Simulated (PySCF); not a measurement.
```xyz
19

C    -0.1947   -1.5715   -0.0004
C     1.0724   -0.8676   -0.4988
C     1.4109    0.3960    0.2893
C     0.7269    1.5919   -0.3819
O    -0.5420    1.2654   -0.8949
C    -1.4434    0.8058    0.0791
C    -1.4034   -0.7062    0.4302
H    -0.5166   -2.2521   -0.7908
H     0.0789   -2.1913    0.8571
H     0.9499   -0.5950   -1.5483
H     1.8953   -1.5829   -0.4365
H     2.4875    0.5702    0.3068
H     1.0722    0.2914    1.3211
H     0.6480    2.4358    0.3222
H     1.3025    1.9164   -1.2524
H    -2.4350    1.0424   -0.3191
H    -1.3065    1.3945    0.9982
H    -2.2951   -1.1676    0.0042
H    -1.5078   -0.7754    1.5148
```

Geometry: GFN2-xTB.

Computed with revPBE/pcSseg-1, SCF density, gas phase, non-relativistic (PySCF).

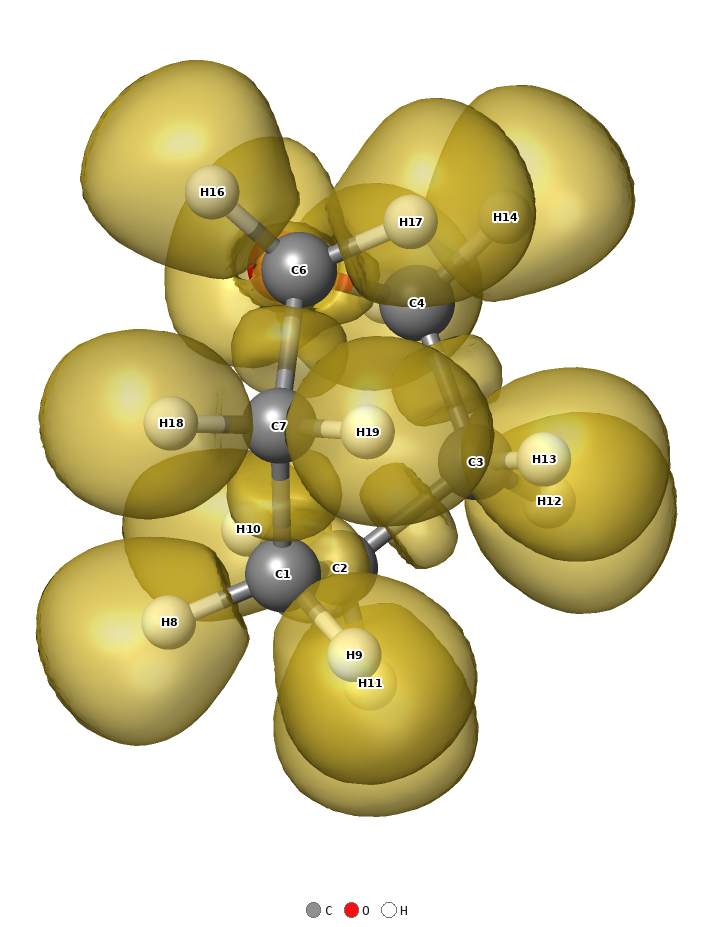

C$_{6}$H$_{12}$O (SMILES C1CCCOCC1). Isosurface of the electron localisation function at 0.75 (yellow), seen at an oblique angle. Only the valence region is drawn (cores and ρ < 0.01 e/Å³ removed).

### Identify the bonds, lone pairs and shells in this picture.

The ELF exceeds this value in five regions between bonded C–C atoms (shared pairs), twelve regions around hydrogen nuclei and one region on O in which the atom's valence shell and bonds are merged. Profiles from the grid: C–O (1.40 Å): the ELF peaks at about 0.85 between the atoms; a polar covalent bond. C–C (1.53 Å): the ELF peaks at about 0.95 between the atoms; a covalent bond.

Time and hardware: the revPBE/pcSseg-1 NMR shielding run behind this (19 atoms in its input) took 43 s of wall time on one thread of Arm Neoverse V1, with a peak memory of 0.71 GiB. The host was shared with other jobs, which can slow a run.
